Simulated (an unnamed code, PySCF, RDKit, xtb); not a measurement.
**Isomers of TaH4ClO4, a sample narrowed down**

A sample of isomers of TaH4ClO4 is drawn. Aim: find which of them has the lowest free energy at 298.15 K, then its properties. The sample is small against all isomers, and the most stable one of this formula need not be in it. One structure proposed beforehand is put among the starts (marked given), to see whether the search confirms or beats it.

The funnel: GFN2-xTB relaxations, single points with a density functional, relaxations at PBE0-D4/def2-SVP, harmonic vibrations (at GFN2-xTB), and a last energy at a higher level. All values are calculated.

1 further run of the same task is left out (it didn't finish).

**1. Drawing up candidates**

Isomers were drawn by moving bonds and hydrogen atoms under normal valences; this is a sample, not all of them. O–O, O–halogen and N–halogen bonds and N–N–N chains are not drawn. That gives 1 candidate.

```tsv
label	SMILES	spin
c606	[OH][Ta]([OH])([OH])([OH])[Cl]	singlet
```

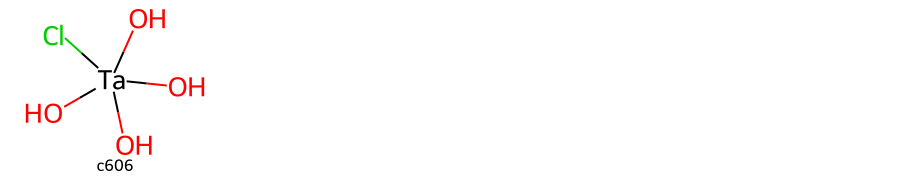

Structural formulas of the candidates.

Candidates are built by distance geometry, with a force field where one applies, in up to four conformers (letters a to d). 6 more come from a given structure, shaken or with two atoms exchanged.

**2. Search with GFN2-xTB**

All 10 starts are relaxed the same way. One of them, c451 (given structure with two atoms exchanged), in full:

Input file start.xyz:

```xyz
10
c451
Cl    -1.274500    -0.673100    -1.068500
O     -1.996800     1.717000     0.364600
O      0.648300    -2.142100     0.609100
O     -0.808200     0.434400     2.105300
O      1.014300     1.390700    -1.654500
Ta     0.471200     0.241500     0.104300
H     -1.168300    -0.803900    -2.031900
H      1.694900    -2.235000     0.558600
H     -0.305600     0.112700     2.888600
H      1.807800     1.906700    -1.872700
```

Launch:

```sh
$ xtb start.xyz --gfn 2 --opt
```

Standard output, shortened:

```text
* xtb version 6.7.1
[...]
          :  # basis functions                  40          :
[...]
          :  # electrons                        40          :
[...]
          :  Hamiltonian                  GFN2-xTB          :
[...]
          :  net charge                          0          :
          :  unpaired electrons                  0          :
[...]
   *** convergence criteria satisfied after 47 iterations ***
[...]
   *** GEOMETRY OPTIMIZATION CONVERGED AFTER 67 ITERATIONS ***
[...]
   *** convergence criteria satisfied after 3 iterations ***
[...]
         ::                     SUMMARY                     ::
         :::::::::::::::::::::::::::::::::::::::::::::::::::::
         :: total energy             -24.886279114241 Eh    ::
         :: gradient norm              0.000758220148 Eh/a0 ::
         :: HOMO-LUMO gap              5.034515550570 eV    ::
         ::.................................................::
         :: SCC energy               -24.982887110560 Eh    ::
         :: -> isotropic ES            0.196412085469 Eh    ::
         :: -> anisotropic ES         -0.040776349067 Eh    ::
         :: -> anisotropic XC         -0.046330929513 Eh    ::
         :: -> dispersion             -0.006242855677 Eh    ::
         :: repulsion energy           0.096607996319 Eh    ::
         :: add. restraining           0.000000000000 Eh    ::
         :: total charge               0.000000000000 e     ::
         :::::::::::::::::::::::::::::::::::::::::::::::::::::
[...]
        20        2.0000           -0.3988892             -10.8543 (HOMO)
        21                         -0.2138741              -5.8198 (LUMO)
[...]
     #   Z          covCN         q      C6AA      α(0)
     1  17 Cl       1.441    -0.170   104.528    15.642
     2   8 O        0.722    -0.633    27.029     6.967
     3   8 O        1.527    -0.641    26.259     6.912
     4   8 O        1.527    -0.627    25.928     6.868
     5   8 O        1.527    -0.640    26.254     6.911
     6  73 Ta       3.502     1.351   152.247    18.461
     7   1 H        0.844     0.378     0.523     1.134
     8   1 H        0.808     0.329     0.639     1.255
     9   1 H        0.819     0.325     0.648     1.263
    10   1 H        0.808     0.329     0.638     1.255
[...]
     #   Z sym  total        # sym  WBO       # sym  WBO       # sym  WBO
 ---------------------------------------------------------------------------
     1  17 Cl   1.172 --     7 H    0.823     6 Ta   0.294
     2   8 O    2.188 --     6 Ta   1.980
     3   8 O    2.015 --     6 Ta   1.002     8 H    0.842
     4   8 O    2.018 --     6 Ta   0.996     9 H    0.854
     5   8 O    2.015 --     6 Ta   1.003    10 H    0.842
     6  73 Ta   5.400 --     2 O    1.980     5 O    1.003     3 O    1.002
                             4 O    0.996     1 Cl   0.294
     7   1 H    0.852 --     1 Cl   0.823
     8   1 H    0.892 --     3 O    0.842
     9   1 H    0.889 --     4 O    0.854
    10   1 H    0.892 --     5 O    0.842
 ---------------------------------------------------------------------------
[...]
molecular dipole:
                 x           y           z       tot (Debye)
 q only:        0.092      -0.976      -1.948
   full:        1.227      -0.509      -0.638       3.744
molecular quadrupole (traceless):
[...]
          | TOTAL ENERGY              -24.886279114241 Eh   |
          | GRADIENT NORM               0.000758220148 Eh/α |
          | HOMO-LUMO GAP               5.034515550570 eV   |
           -------------------------------------------------
[...]
```

**3. Distinct minima at GFN2-xTB**

10 of the 10 relaxations converged; 1 ended on a minimum already found. 9 distinct structures remain:

```tsv
label	start	SMILES after	spin	energy (kcal/mol)
c606d	drawn	[OH][Ta]([OH])([OH])([OH])[Cl]	singlet	0.0
c606b	drawn	[OH][Ta]([OH])([OH])([OH])[Cl]	singlet	3.2
c606a	given	[OH][Ta]([OH])([OH])([OH])[Cl]	singlet	3.4
c451	altered	[O][Ta]([OH])([OH])([OH])[ClH] ‡	singlet	41.1
c767	altered	[OH][TaH]1([OH])([Cl])[O][OH]1 ‡	singlet	60.7
c739	altered	[OH][TaH]1([OH])([Cl])[O][OH]1 ‡	singlet	63.8
c957	altered	[O][Ta]([OH])([OH])([OH])[ClH] ‡	triplet	102.5
c272	altered	[OH][Cl]([OH])[Ta]([OH])[OH] ‡	triplet	116.0
c512	altered	[O][TaH]([OH])([OH])([OH])[Cl] ‡	triplet	125.0
```

‡ marks the bonded skeleton alone, with all bonds drawn single: no Lewis structure was assigned that passes a check against the bond lengths.

GFN2-xTB has no spin polarisation, so it can't rank spin states and is rough for open shells.

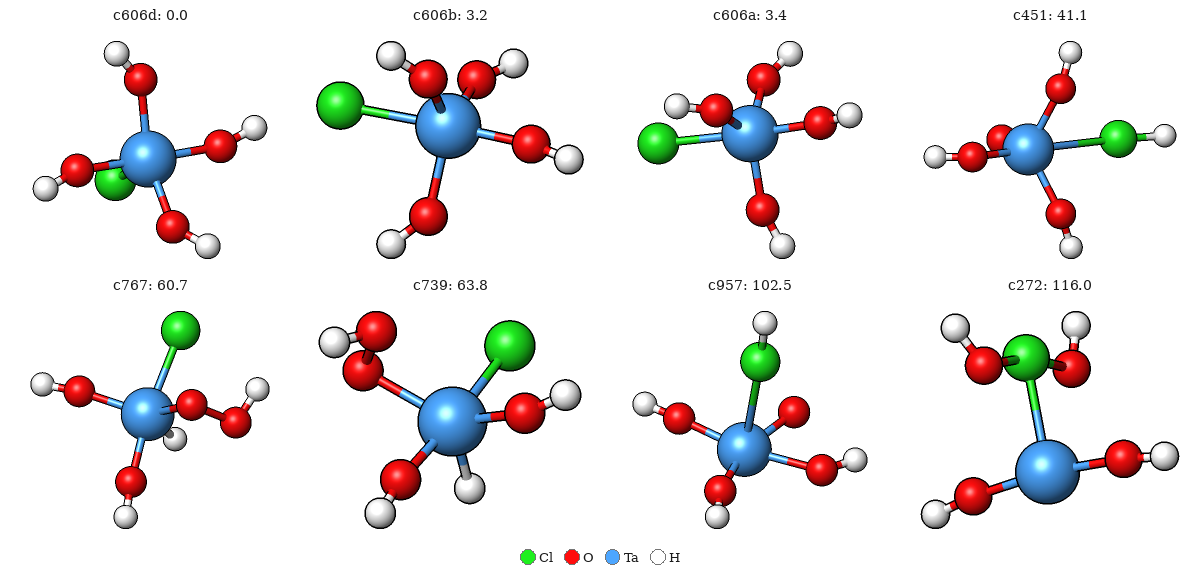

The 8 lowest minima that did not fall apart, with their GFN2-xTB energies in kcal/mol.

**4. Screening with a density functional**

A choice of the minima (the low ones first, few conformers of a pattern, up to a cap) and the lowest that fell apart get a single point at r2SCAN-D4/def2-SVP on the tight-binding geometry. The lowest singlets are also tried as triplets at the same geometry (label ending in t). The first, c606a:

Input file input.yaml:

```yaml
crystal:
  periodic: [false, false, false]
  atoms:
    - {symbol: Cl, position_ang: [-1.282949, 2.078417, -0.278300]}
    - {symbol: O, position_ang: [-1.333644, -0.692716, -1.113877]}
    - {symbol: O, position_ang: [0.918207, -1.339646, 0.133632]}
    - {symbol: O, position_ang: [-0.476175, 0.218040, 1.787581]}
    - {symbol: O, position_ang: [1.352994, 1.042783, -0.740763]}
    - {symbol: Ta, position_ang: [-0.121359, 0.139577, -0.003455]}
    - {symbol: H, position_ang: [-1.628219, -1.495610, -1.544943]}
    - {symbol: H, position_ang: [1.674695, -1.914461, 0.110487]}
    - {symbol: H, position_ang: [-0.490746, -0.028965, 2.712258]}
    - {symbol: H, position_ang: [1.470294, 1.941481, -1.059721]}
basis:
  gaussian:
    orbitals: def2-SVP
hamiltonian:
  xc: r2scan
  dispersion: d4
scf:
  lower_state_search: off
output: {orbitals: {seedname: orbitals}}
```

Launch:

```sh
$ dft run input.yaml --threads 2 --pin off --max-ram 6090MiB --events-out events.jsonl --progress --plain --runs-dir runs
```

Standard output, shortened:

```text
Warning: RAYON_NUM_THREADS=2 ignored (pool sized by the plan → 2); use --threads N
Functional definition: r2SCAN
  name "r2SCAN"
[...]
1303 factors; their error is unknown
[...]
mean field -22320.44118379 eV, -820.2610841657 hartree, gradient 1.1e-6 eV, S^2 0.000000; 0 other end points of the search recorded, 0 dependent functions left out
reference -22320.44120648 eV, -820.2610849998 hartree; 33, 33 occupied and 93, 93 virtual orbitals, 1303 factors
Total energy: -22320.49899132 eV, -820.2632085535 hartree
Checks for a lower state left out: stability, starts, cluster_reference, orbital_swaps, neighbouring_geometries, increment
```

Run time: 2.3 s. Hardware: 2 threads of Oxide Virtual Turin-like (Zen 5), shared host; peak memory 0.18 GiB.

Relative energies in kcal/mol, each column from its lowest structure that stays in one piece:

```tsv
label	SMILES	spin	GFN2-xTB	r2SCAN-D4/def2-SVP
c606b	[OH][Ta]([OH])([OH])([OH])[Cl]	singlet	3.2	0.0
c606a	[OH][Ta]([OH])([OH])([OH])[Cl]	singlet	3.4	1.8
c606d	[OH][Ta]([OH])([OH])([OH])[Cl]	singlet	0.0	5.5
c451	[O][Ta]([OH])([OH])([OH])[ClH] ‡	singlet	41.1	29.9
c767	[OH][TaH]1([OH])([Cl])[O][OH]1 ‡	singlet	60.7	104.6
c606bt	[OH][Ta]([OH])([OH])([OH])[Cl]	triplet	–	129.7
```

‡ marks the bonded skeleton alone, with all bonds drawn single: no Lewis structure was assigned that passes a check against the bond lengths.

**5. Relaxing the best candidates**

3 candidates are relaxed at PBE0-D4/def2-SVP (chosen among the lowest in one piece). The first, c606a:

Input file input.yaml:

```yaml
crystal:
  periodic: [false, false, false]
  atoms:
    - symbol: Cl
      position_ang: [-1.282949, 2.078417, -0.278300]
    - symbol: O
      position_ang: [-1.333644, -0.692716, -1.113877]
    - symbol: O
      position_ang: [0.918207, -1.339646, 0.133632]
    - symbol: O
      position_ang: [-0.476175, 0.218040, 1.787581]
    - symbol: O
      position_ang: [1.352994, 1.042783, -0.740763]
    - symbol: Ta
      position_ang: [-0.121359, 0.139577, -0.003455]
    - symbol: H
      position_ang: [-1.628219, -1.495610, -1.544943]
    - symbol: H
      position_ang: [1.674695, -1.914461, 0.110487]
    - symbol: H
      position_ang: [-0.490746, -0.028965, 2.712258]
    - symbol: H
      position_ang: [1.470294, 1.941481, -1.059721]
basis:
  gaussian:
    orbitals: def2-SVP
hamiltonian:
  xc: {name: PBE0}
  dispersion: d4
scf:
  lower_state_search: "off"
relax:
  f_tol: 0.006
```

Launch:

```sh
$ dft run input.yaml --threads 2 --pin off --max-ram 6090MiB --events-out events.jsonl --progress --plain --runs-dir runs
```

Standard output, shortened:

```text
Warning: RAYON_NUM_THREADS=2 ignored (pool sized by the plan → 2); use --threads N
[...]
Functional definition: PBE0
  name "PBE0"
[...]
1300 factors; integrals over basis functions are off by at most 3.4e-4 eV
[...]
mean field -22311.02570879 eV, -819.9150718417 hartree, gradient 4.5e-6 eV, S^2 0.000000; 0 other end points of the search recorded, 0 dependent functions left out
[...]
reference -22311.02575848 eV, -819.9150736676 hartree; 33, 33 occupied and 93, 93 virtual orbitals, 1300 factors
relax step   1: F+E_penalty+E_count = -22311.22312675 eV  Δ(F+E_penalty+E_count) = +0.000e0 eV  max|allowed force component| = 2.454e0 eV/Å  Δτ_max = 0.0000 Å  (17 SCF iters, accepted)
[...]
relax step  12: F+E_penalty+E_count = -22311.68174484 eV  Δ(F+E_penalty+E_count) = +1.665e-2 eV  max|allowed force component| = 1.126e0 eV/Å  Δτ_max = 0.0977 Å  (21 SCF iters, rejected (line search))
[...]
Atom 1 at    -1.141425    -1.027240    -1.106999 Å, force     0.000008    -0.000088     0.000067 eV/Å
Atom 2 at     1.275584    -1.530038     0.151966 Å, force    -0.000399     0.000197     0.000088 eV/Å
Atom 3 at    -0.251164     0.009929     1.878088 Å, force     0.000189    -0.000418     0.000007 eV/Å
Atom 4 at     1.354090     1.080126    -0.777833 Å, force    -0.000075    -0.000272     0.000057 eV/Å
Atom 5 at     0.088474    -0.101088     0.009912 Å, force     0.000185     0.000476    -0.000141 eV/Å
Atom 6 at    -1.955898    -0.635408    -1.441487 Å, force    -0.000028     0.000059     0.000099 eV/Å
Atom 7 at     1.883680    -2.265156     0.224759 Å, force     0.000215     0.000080     0.000014 eV/Å
Atom 8 at    -0.848000     0.655184     2.273321 Å, force    -0.000073    -0.000002    -0.000113 eV/Å
Atom 9 at     1.149971     1.987038    -1.032036 Å, force    -0.000124    -0.000112     0.000091 eV/Å
Dipole moment:     0.175191    -0.211215     0.020917 e Å
Checks for a lower state left out: stability, starts, cluster_reference, orbital_swaps, neighbouring_geometries, increment
```

Wall time 3 min (2 threads of Oxide Virtual Turin-like (Zen 5), shared host); peak memory 0.29 GiB.

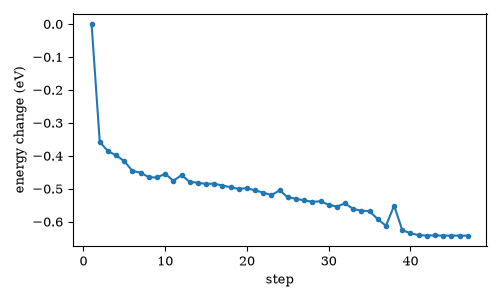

Energy along the run, all evaluated steps.

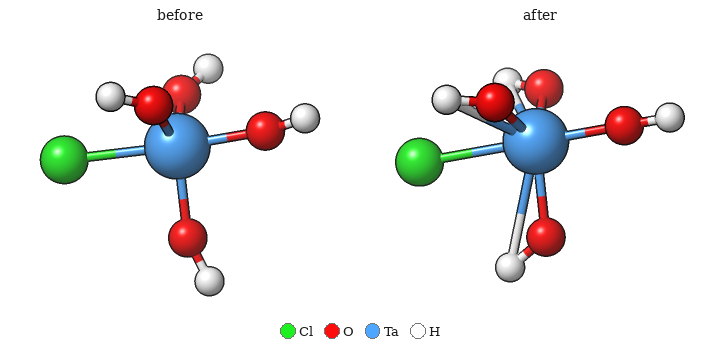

Before and after, at one scale.

After the run. Bond lengths: Cl1–Ta6 2.448 Å, O2–Ta6 1.902 Å, O3–Ta6 1.863 Å, O4–Ta6 1.902 Å, O5–Ta6 1.902 Å, O2–H7 0.964 Å, O3–H8 0.957 Å, O4–H9 0.964 Å, O5–H10 0.964 Å. Some angles: Cl1–Ta6–O2 85.2°, Cl1–Ta6–O3 180.0°, Cl1–Ta6–O4 85.2°, Cl1–Ta6–O5 85.2°, O2–Ta6–O3 94.8°, O2–Ta6–O4 119.3°, O2–Ta6–O5 119.3°, O3–Ta6–O4 94.8°, O3–Ta6–O5 94.8°, O4–Ta6–O5 119.3°.

**6. Ranking at PBE0-D4/def2-SVP**

```tsv
label	spin	r2SCAN-D4/def2-SVP (kcal/mol)	PBE0-D4/def2-SVP, relaxed (kcal/mol)	time	note
c606b	singlet	0.0	0.0	2.6 min	same minimum as c606a
c606a	singlet	1.8	0.0	3 min	
c606d	singlet	5.5	0.8	74 s
```

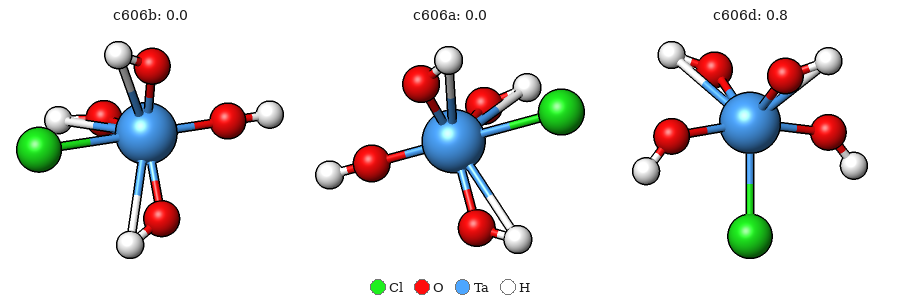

The relaxed structures, with energies at PBE0-D4/def2-SVP in kcal/mol.

**7. Harmonic analysis of the finalists**

The lowest few in one piece go on as finalists. In this search the thermal terms come from GFN2-xTB at its own nearest minimum. The first, c606a:

Input file start.xyz:

```xyz
10
c606a
Cl    -1.472213     1.775553    -0.176791
O     -1.141425    -1.027240    -1.106999
O      1.275584    -1.530038     0.151966
O     -0.251164     0.009929     1.878088
O      1.354090     1.080126    -0.777833
Ta     0.088474    -0.101088     0.009912
H     -1.955898    -0.635408    -1.441487
H      1.883680    -2.265156     0.224759
H     -0.848000     0.655184     2.273321
H      1.149971     1.987038    -1.032036
```

Launch:

```sh
$ xtb start.xyz --gfn 2 --ohess tight
```

Standard output, shortened:

```text
* xtb version 6.7.1
[...]
          :  # basis functions                  40          :
[...]
          :  # electrons                        40          :
[...]
          :  Hamiltonian                  GFN2-xTB          :
[...]
          :  net charge                          0          :
          :  unpaired electrons                  0          :
[...]
   *** convergence criteria satisfied after 13 iterations ***
[...]
   *** GEOMETRY OPTIMIZATION CONVERGED AFTER 16 ITERATIONS ***
[...]
   *** convergence criteria satisfied after 3 iterations ***
[...]
         ::                     SUMMARY                     ::
         :::::::::::::::::::::::::::::::::::::::::::::::::::::
         :: total energy             -24.946420640033 Eh    ::
         :: gradient norm              0.000372475561 Eh/a0 ::
         :: HOMO-LUMO gap              4.742028543603 eV    ::
         ::.................................................::
         :: SCC energy               -25.047905332154 Eh    ::
         :: -> isotropic ES            0.162838628802 Eh    ::
         :: -> anisotropic ES         -0.009706702814 Eh    ::
         :: -> anisotropic XC         -0.004933733530 Eh    ::
         :: -> dispersion             -0.006411588571 Eh    ::
         :: repulsion energy           0.101484692121 Eh    ::
         :: add. restraining           0.000000000000 Eh    ::
         :: total charge              -0.000000000000 e     ::
         :::::::::::::::::::::::::::::::::::::::::::::::::::::
[...]
        20        2.0000           -0.4121365             -11.2148 (HOMO)
        21                         -0.2378699              -6.4728 (LUMO)
[...]
molecular dipole:
                 x           y           z       tot (Debye)
 q only:        0.366      -0.439       0.044
   full:        0.545      -0.655       0.065       2.171
molecular quadrupole (traceless):
[...]
          | TOTAL ENERGY              -24.946420640053 Eh   |
          | TOTAL ENTHALPY            -24.886413784189 Eh   |
          | TOTAL FREE ENERGY         -24.935325314153 Eh   |
          | GRADIENT NORM               0.000372181905 Eh/α |
[...]
```

**8. Thermal terms of the finalists**

As xtb prints them, at 298.15 K, with its own treatment of low modes:

```tsv
label	SMILES	spin	lowest mode (cm⁻¹)	zero-point (kcal/mol)	G − E (kcal/mol)
c606a	[OH][Ta]([OH])([OH])([OH])[Cl] ‡	singlet	83	29.7	7.0
c606d	[OH][Ta]([OH])([OH])([OH])[Cl] ‡	singlet	43	30.3	7.8
```

‡ marks the bonded skeleton alone, with all bonds drawn single: no Lewis structure was assigned that passes a check against the bond lengths.

**9. Energies at the top level**

Each finalist gets a single point at CCSD(T)/def2-SVP + MP2/def2-TZVPP - MP2/def2-SVP.

c606a, CCSD(T)/def2-SVP:

Input file input.yaml:

```yaml
crystal:
  periodic: [false, false, false]
  atoms:
    - symbol: Cl
      position_ang: [-1.472213, 1.775553, -0.176791]
    - symbol: O
      position_ang: [-1.141425, -1.027240, -1.106999]
    - symbol: O
      position_ang: [1.275584, -1.530038, 0.151966]
    - symbol: O
      position_ang: [-0.251164, 0.009929, 1.878088]
    - symbol: O
      position_ang: [1.354090, 1.080126, -0.777833]
    - symbol: Ta
      position_ang: [0.088474, -0.101088, 0.009912]
    - symbol: H
      position_ang: [-1.955898, -0.635408, -1.441487]
    - symbol: H
      position_ang: [1.883680, -2.265156, 0.224759]
    - symbol: H
      position_ang: [-0.848000, 0.655184, 2.273321]
    - symbol: H
      position_ang: [1.149971, 1.987038, -1.032036]
basis:
  gaussian: {orbitals: def2-SVP}
magnetization: {spin_polarized: false}
correlation: {method: ccsd_t, frozen_orbitals: {Ta: 0, H: 0, O: 1, Cl: 5}}
```

Launch:

```sh
$ dft run input.yaml --threads 2 --pin off --max-ram 6090MiB --events-out events.jsonl --progress --plain --runs-dir runs
```

Standard output, shortened:

```text
Warning: RAYON_NUM_THREADS=2 ignored (pool sized by the plan → 2); use --threads N
Functional definition: HF
  name "HF"
[...]
1202 factors; integrals over basis functions are off by at most 7.9e-4 eV
[...]
mean field -22246.66298031 eV, -817.5497851965 hartree, gradient 1.7e-6 eV, S^2 0.000000; 0 other end points of the search recorded, 0 dependent functions left out
9 core orbitals not correlated: weight in the atoms' cores, before any rotation towards them, 1.000 or more for the frozen orbitals, at most 0.000 for the correlated occupied ones
reference -22246.66298031 eV, -817.5497851965 hartree; 24, 24 occupied and 93, 93 virtual orbitals, 1202 factors
second order -32.19238802 eV of doubles, -0.00000000 eV of singles
cycle   1  -31.24529620 eV  change    9.5e-1 eV  update   1.9e-1
[...]
cycle  12  -32.38379327 eV  change   -6.8e-7 eV  update   7.3e-6
perturbative correction -1.00047989 eV, -0.0367669578 hartree
Total energy: -22280.04725347 eV, -818.7766346065 hartree
```

Run time: 41 s. Hardware: 2 threads of Oxide Virtual Turin-like (Zen 5), shared host; peak memory 0.93 GiB.

**10. c606a at MP2/def2-TZVPP**

Input file input.yaml:

```yaml
crystal:
  periodic: [false, false, false]
  atoms:
    - {symbol: Cl, position_ang: [-1.472213, 1.775553, -0.176791]}
    - {symbol: O, position_ang: [-1.141425, -1.027240, -1.106999]}
    - {symbol: O, position_ang: [1.275584, -1.530038, 0.151966]}
    - {symbol: O, position_ang: [-0.251164, 0.009929, 1.878088]}
    - {symbol: O, position_ang: [1.354090, 1.080126, -0.777833]}
    - {symbol: Ta, position_ang: [0.088474, -0.101088, 0.009912]}
    - {symbol: H, position_ang: [-1.955898, -0.635408, -1.441487]}
    - {symbol: H, position_ang: [1.883680, -2.265156, 0.224759]}
    - {symbol: H, position_ang: [-0.848000, 0.655184, 2.273321]}
    - {symbol: H, position_ang: [1.149971, 1.987038, -1.032036]}
basis:
  gaussian:
    orbitals: def2-TZVPP
correlation:
  method: mp2
  frozen_orbitals: {Ta: 0, H: 0, O: 1, Cl: 5}
```

Launch:

```sh
$ dft run input.yaml --threads 2 --pin off --max-ram 6090MiB --events-out events.jsonl --progress --plain --runs-dir runs
```

Standard output:

```text
Warning: RAYON_NUM_THREADS=2 ignored (pool sized by the plan → 2); use --threads N
[... 2 set-up lines as earlier in the session ...]
  exchange = exact_x
  correlation = 0
1740 factors; integrals over basis functions are off by at most 1.1e-3 eV
mean field evaluation 1: about -22252.1465 eV, gradient 7.7e1 eV
mean field evaluation 2: about -22252.4098 eV, gradient 7.7e1 eV
mean field evaluation 4: about -22262.1127 eV, gradient 5.1e0 eV
mean field evaluation 8: about -22262.2181 eV, gradient 3.7e-1 eV
mean field evaluation 16: about -22262.2192 eV, gradient 1.3e-6 eV
mean field -22262.21915461 eV, -818.1214640579 hartree, gradient 1.3e-6 eV, S^2 0.000000; 0 other end points of the search recorded, 0 dependent functions left out
9 core orbitals not correlated: weight in the atoms' cores, before any rotation towards them, 1.000 or more for the frozen orbitals, at most 0.000 for the correlated occupied ones
reference -22262.21915461 eV, -818.1214640579 hartree; 24, 24 occupied and 245, 245 virtual orbitals, 1740 factors
second order -42.68651104 eV of doubles, -0.00000000 eV of singles
Total energy: -22304.90566565 eV, -819.6901644047 hartree
```

Run time: 11 s. Hardware: 2 threads of Oxide Virtual Turin-like (Zen 5), shared host; peak memory 0.79 GiB.

(Continued in part 2 of 2.)
